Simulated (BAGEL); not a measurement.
**BPNH7 (SMILES [NH3+][BH2-]P): HF/STO-3G (density fitting with qzvpp-jkfit)**

What is the vertical electron affinity of BPNH7 at HF/STO-3G (density fitting with qzvpp-jkfit)? 

The results are computed with BAGEL 1.2.2.

### Step 1. Starting point

BPNH7 has 10 atoms, charge 0, and is taken as a singlet. SMILES: `[NH3+][BH2-]P`. The shape is that of a GFN2-xTB optimisation. This is one conformer, not always the lowest.

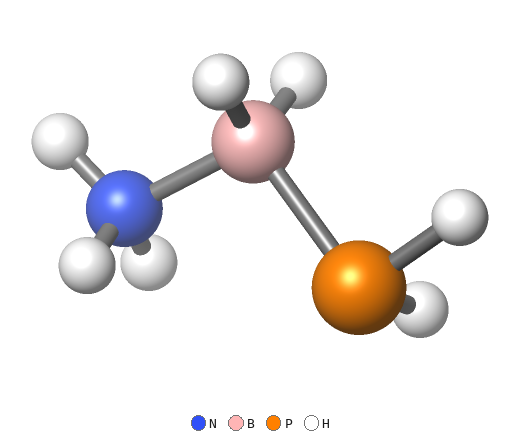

The structure, seen from a chosen angle (nitrogen blue, boron pink, phosphorus orange, hydrogen white).

### Step 2. The energy at HF/STO-3G (density fitting with qzvpp-jkfit)

hf.json

```json
{ "bagel" : [

{
  "title" : "molecule",
  "basis" : "sto-3g",
  "df_basis" : "qzvpp-jkfit",
  "angstrom" : true,
  "geometry" : [
    { "atom" : "N", "xyz" : [      -1.205340,       0.288570,      -0.473840 ] },
    { "atom" : "B", "xyz" : [       0.259850,      -0.450100,      -0.378530 ] },
    { "atom" : "P", "xyz" : [       1.285310,       0.698220,       0.863380 ] },
    { "atom" : "H", "xyz" : [      -1.805880,      -0.193830,      -1.135170 ] },
    { "atom" : "H", "xyz" : [      -1.052860,       1.247910,      -0.772380 ] },
    { "atom" : "H", "xyz" : [      -1.631090,       0.289680,       0.448410 ] },
    { "atom" : "H", "xyz" : [       0.071350,      -1.547370,       0.031540 ] },
    { "atom" : "H", "xyz" : [       0.734410,      -0.404510,      -1.466870 ] },
    { "atom" : "H", "xyz" : [       2.453360,      -0.033660,       0.829700 ] },
    { "atom" : "H", "xyz" : [       0.890880,       0.105090,       2.053750 ] }
  ]
},

{ "title" : "hf" },

{ "title" : "print", "file" : "orbitals.molden", "orbitals" : true }

]}
```

Started as:

```sh
$ BAGEL_NUM_THREADS=1 BAGEL hf.json > hf.out
```

The program printed:

```text
* using 1 threads per process

  ===============================================================
  ===============================================================

  *** Geometry ***

  { "atom" : "N", "xyz" : [     -2.277762,      0.545318,     -0.895428 ] },
  { "atom" : "B", "xyz" : [      0.491045,     -0.850566,     -0.715318 ] },
  { "atom" : "P", "xyz" : [      2.428884,      1.319445,      1.631552 ] },
  { "atom" : "H", "xyz" : [     -3.412619,     -0.366286,     -2.145160 ] },
  { "atom" : "H", "xyz" : [     -1.989617,      2.358208,     -1.459587 ] },
  { "atom" : "H", "xyz" : [     -3.082313,      0.547416,      0.847372 ] },
  { "atom" : "H", "xyz" : [      0.134832,     -2.924106,      0.059602 ] },
  { "atom" : "H", "xyz" : [      1.387834,     -0.764413,     -2.771983 ] },
  { "atom" : "H", "xyz" : [      4.636178,     -0.063608,      1.567906 ] },
  { "atom" : "H", "xyz" : [      1.683519,      0.198591,      3.881025 ] },

  Number of auxiliary basis functions:      406

  Since a DF basis is specified, we compute 2- and 3-index integrals:
    o Being stored without compression. Storage requirement is 0.002 GB

  Number of basis functions:       26
  Number of electrons      :       34

    * METHOD: MOLECULE                             0.11

  *** RHF ***

  === Nuclear Repulsion ===
   106.3007766183

      * DIIS with orbital gradients will be used.

  === RHF iteration (sto-3g) ===
      0       -419.06493849          0.01056821           0.01
      1       -419.09644602          0.00292754           0.01
      2       -419.09878508          0.00084924           0.01
      3       -419.09899676          0.00011245           0.01
      4       -419.09900085          0.00002098           0.01
      5       -419.09900102          0.00000281           0.01
      6       -419.09900102          0.00000045           0.01
      7       -419.09900102          0.00000006           0.01
      8       -419.09900102          0.00000002           0.01
      9       -419.09900102          0.00000000           0.01
    * SCF iteration converged.

    * Permanent dipole moment:
           (    2.217138,    -0.626628,     0.421019) a.u.

    * METHOD: HF                                   0.18

    * METHOD: PRINT                                0.00

  ===============================================================
```

It took 0.46 s on 1 thread of Arm Neoverse V2, shared host.

### Step 3. The doublet anion, same level

input.json

```json
{ "bagel" : [

{
  "title" : "molecule",
  "basis" : "sto-3g",
  "df_basis" : "qzvpp-jkfit",
  "angstrom" : true,
  "geometry" : [
    { "atom" : "N", "xyz" : [   -1.205340,    0.288570,   -0.473840 ] },
    { "atom" : "B", "xyz" : [    0.259850,   -0.450100,   -0.378530 ] },
    { "atom" : "P", "xyz" : [    1.285310,    0.698220,    0.863380 ] },
    { "atom" : "H", "xyz" : [   -1.805880,   -0.193830,   -1.135170 ] },
    { "atom" : "H", "xyz" : [   -1.052860,    1.247910,   -0.772380 ] },
    { "atom" : "H", "xyz" : [   -1.631090,    0.289680,    0.448410 ] },
    { "atom" : "H", "xyz" : [    0.071350,   -1.547370,    0.031540 ] },
    { "atom" : "H", "xyz" : [    0.734410,   -0.404510,   -1.466870 ] },
    { "atom" : "H", "xyz" : [    2.453360,   -0.033660,    0.829700 ] },
    { "atom" : "H", "xyz" : [    0.890880,    0.105090,    2.053750 ] }
  ]
},
{ "title" : "uhf", "charge" : -1, "nopen" : 1 },
{ "title" : "print", "file" : "orbitals.molden", "orbitals" : true }

]}
```

Started as:

```sh
$ BAGEL_NUM_THREADS=1 BAGEL input.json > input.out
```

The program printed:

```text
* using 1 threads per process

  ===============================================================
  ===============================================================

  *** Geometry ***

  { "atom" : "N", "xyz" : [     -2.277762,      0.545318,     -0.895428 ] },
  { "atom" : "B", "xyz" : [      0.491045,     -0.850566,     -0.715318 ] },
  { "atom" : "P", "xyz" : [      2.428884,      1.319445,      1.631552 ] },
  { "atom" : "H", "xyz" : [     -3.412619,     -0.366286,     -2.145160 ] },
  { "atom" : "H", "xyz" : [     -1.989617,      2.358208,     -1.459587 ] },
  { "atom" : "H", "xyz" : [     -3.082313,      0.547416,      0.847372 ] },
  { "atom" : "H", "xyz" : [      0.134832,     -2.924106,      0.059602 ] },
  { "atom" : "H", "xyz" : [      1.387834,     -0.764413,     -2.771983 ] },
  { "atom" : "H", "xyz" : [      4.636178,     -0.063608,      1.567906 ] },
  { "atom" : "H", "xyz" : [      1.683519,      0.198591,      3.881025 ] },

  Number of auxiliary basis functions:      406

  Since a DF basis is specified, we compute 2- and 3-index integrals:
    o Being stored without compression. Storage requirement is 0.002 GB

  Number of basis functions:       26
  Number of electrons      :       34

    * METHOD: MOLECULE                             0.11

  *** Open-shell HF ***

  === Nuclear Repulsion ===
   106.3007766183

      * DIIS with orbital gradients will be used.

  === UHF iteration (sto-3g) ===
      0       -418.54244974          0.02519533           0.02
      1       -418.60046025          0.00783942           0.02
      2       -418.60655627          0.00167627           0.02
      3       -418.60955613          0.00229100           0.02
      4       -418.61114002          0.00216759           0.02
      5       -418.61095472          0.00216254           0.02
      6       -418.60112008          0.00241309           0.02
      7       -418.60087592          0.00236319           0.02
      8       -418.60219835          0.00146794           0.02
      9       -418.59197617          0.00225271           0.02
     10       -418.58417535          0.00722688           0.02
     11       -418.59854403          0.00194467           0.02
     12       -418.59575264          0.00226220           0.02
     13       -418.59699524          0.00207155           0.02
     14       -418.59574735          0.00181611           0.02
     15       -418.59325430          0.00209154           0.02
     16       -418.60564126          0.00177345           0.03
     17       -418.60598111          0.00177309           0.03
     18       -418.59961464          0.00263311           0.02
     19       -418.60067815          0.00248474           0.03
     20       -418.60099487          0.00200812           0.02
     21       -418.60549846          0.00215328           0.02
     22       -418.58658521          0.00673930           0.02
     23       -418.59364644          0.00383147           0.02
     24       -418.59394400          0.00373706           0.02
     25       -418.59965292          0.00183707           0.03
     26       -418.59697162          0.00240996           0.03
[... 18 lines of this table left out ...]
     45       -418.62764036          0.00000689           0.02
     46       -418.62764047          0.00000510           0.02
     47       -418.62764050          0.00000376           0.02
     48       -418.62764054          0.00000329           0.02
     49       -418.62764059          0.00000242           0.02
     50       -418.62764062          0.00000073           0.02
     51       -418.62764062          0.00000028           0.02
     52       -418.62764062          0.00000015           0.02
     53       -418.62764063          0.00000006           0.02
     54       -418.62764063          0.00000002           0.02
     55       -418.62764063          0.00000001           0.02
     56       -418.62764063          0.00000001           0.02
     57       -418.62764063          0.00000001           0.02
    * SCF iteration converged.

    * S^2 (UHF) is 0.7588

    * Permanent dipole moment:
           (   -0.171470,    -0.608717,    -0.568548) a.u.

    * METHOD: UHF                                  1.47

    * METHOD: PRINT                                0.00

  ===============================================================
```

It took 1.8 s on 1 thread of Arm Neoverse V2, shared host.

### Step 4. Outcome

At HF/STO-3G (density fitting with qzvpp-jkfit):

| quantity | value |
| --- | --- |
| singlet BPNH7: total energy | -419.09900 Eh |
| singlet BPNH7: dipole moment | 5.95 D |
| singlet BPNH7: HOMO energy | -5.63 eV |
| singlet BPNH7: LUMO energy | 13.52 eV |
| singlet BPNH7: HOMO–LUMO gap | 19.16 eV |
| doublet anion: total energy | -418.62764 Eh |
| doublet anion: ⟨S²⟩ | 0.759 |
| vertical electron affinity (to the doublet anion) | -12.826 eV |

In words: The anion lies 12.83 eV (296 kcal/mol) above the neutral: the electron isn't bound at this level, and such a value depends on the basis. Without diffuse functions anions come out too high. Hartree–Fock misses the correlation that binds many anions. In a minimal basis such a difference can be off by several eV, whatever the method.
